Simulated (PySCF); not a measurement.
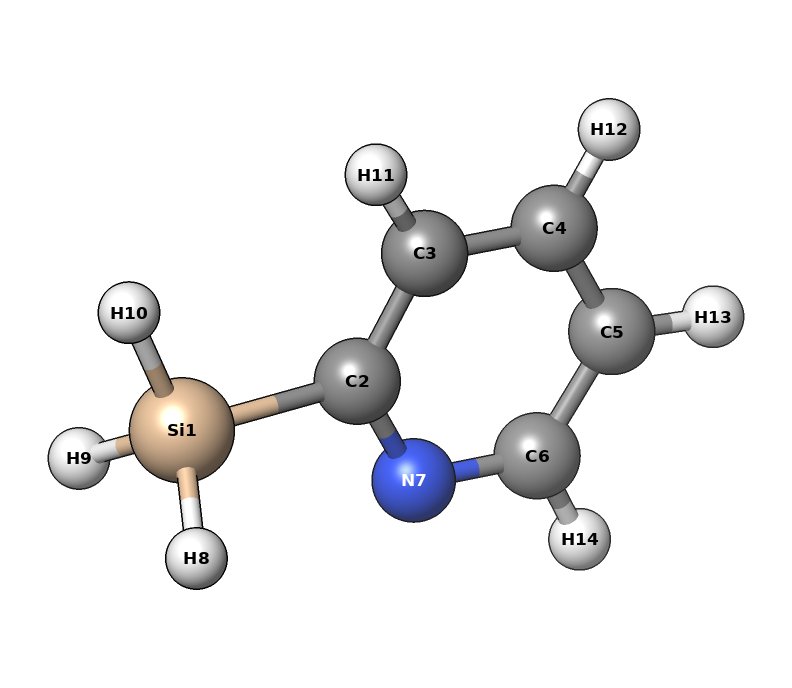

The geometry was computed by an optimisation with PBE0-D3(BJ)/def2-SVP. No frequency run is at hand to confirm it as a minimum. Method: B3LYP/pcJ-1 indirect spin-spin coupling, non-relativistic, gas phase (PySCF 2.14.0). Isotopes: 13C, 1H, 15N, 29Si.

Give the spin–spin coupling constants of these pairs, with the number of bonds between them: Si1/H9, Si1/H10, C2/N7, C3/N7, Si1/C6, Si1/C4, Si1/H11, C4/N7, N7/H10, N7/H11.

```
    pair  bonds apart  J (Hz)
 Si1, H9            1  −224.5
Si1, H10            1  −197.6
  C2, N7            1     6.4
  C3, N7            2     2.1
 Si1, C6            3    −9.5
 Si1, C4            3    −5.3
Si1, H11            3    −4.1
  C4, N7            3    −4.9
 N7, H10            3    −7.9
 N7, H11            3    −1.5
```

The B3LYP/pcJ-1 indirect spin-spin coupling run behind this (14 atoms in its input) needed 66 s of wall time on one thread (processor not recorded).
